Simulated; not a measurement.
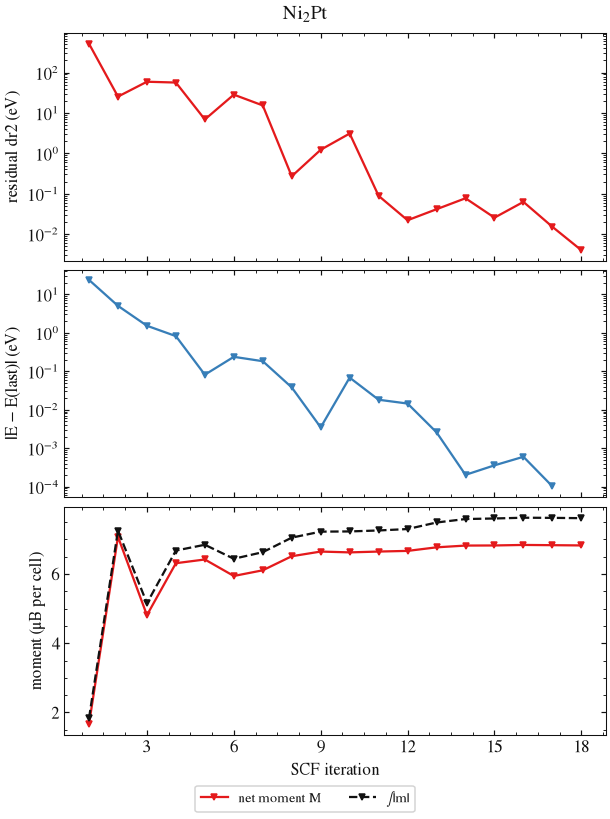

The plot shows the SCF iterations of a calculation: density residual dr2, distance of the Harris–Foulkes energy from its last value, magnetic moments. dr2 is the charge part; the magnetisation has a residual of its own.

Program: an electronic-structure code.

```
crystal:
  lattice:
    - [2.6723533992, 0.0, 0.0]
    - [0.0, 4.6286518632, 0.0]
    - [0.0, 0.0, 12.4970015707]
  atoms:
    - { symbol: Ni, position: [1.0, 0.3333333333, 0.0], spin: 0.84 }
    - { symbol: Ni, position: [0.5, 0.8333333333, 0.0], spin: 0.84 }
    - { symbol: Ni, position: [0.5, 0.1666666667, 0.1533136093], spin: 0.86 }
    - { symbol: Ni, position: [1.0, 0.6666666667, 0.1533136093], spin: 0.86 }
    - { symbol: Ni, position: [0.5, 0.1666666667, 0.5], spin: 0.89 }
    - { symbol: Ni, position: [1.0, 0.6666666667, 0.5], spin: 0.89 }
    - { symbol: Ni, position: [0.5, 0.1666666667, 0.8466863907], spin: 0.86 }
    - { symbol: Ni, position: [1.0, 0.6666666667, 0.8466863907], spin: 0.86 }
    - { symbol: Pt, position: [1.0, 0.3333333333, 0.3268717985], spin: 0.27 }
    - { symbol: Pt, position: [0.5, 0.8333333333, 0.3268717985], spin: 0.27 }
    - { symbol: Pt, position: [1.0, 0.3333333333, 0.6731282015], spin: 0.27 }
    - { symbol: Pt, position: [0.5, 0.8333333333, 0.6731282015], spin: 0.27 }
basis:
  ecutwfc: 420
kpoints:
  mp_grid: { grid: [8, 6, 2] }
hamiltonian:
  xc: pbe
scf:
  occupations: { method: gaussian, width: 0.2 }
  lower_state_search: "off"
output:
  forces: true
  stress: true
  eigenvalues: true
  populations: true
magnetization:
  spin_polarized: true
```

Run as:
```bash
dft run input.yaml --threads 4 --pin off --max-ram 8192MiB --backend cpu --events-out ev --progress --plain --runs-dir out
```

Q: Was self-consistency reached?

A: It was still iterating, at step 18, when the time limit ended it. The residual is still falling at the last step (down to 4 × 10⁻³). The program keeps the magnetisation out of the quasi-Newton mixer until iteration 8 and then restarts the mixer with it.

Q: Read the residual at the first and at the last step drawn.

A: It starts near 500 and ends near 4 × 10⁻³ eV.

Q: What happens to the magnetisation?

A: The net moment goes from 1.7 to 6.8 μB per cell, though in an unconverged run this needn't be final.

The PBE single point behind this (12 atoms in its input) was stopped at its time limit after 1.8 min of wall time on 4 threads of Arm Neoverse N1, with a peak memory of 1.4 GiB. The host was shared with other jobs. The program was a development build.
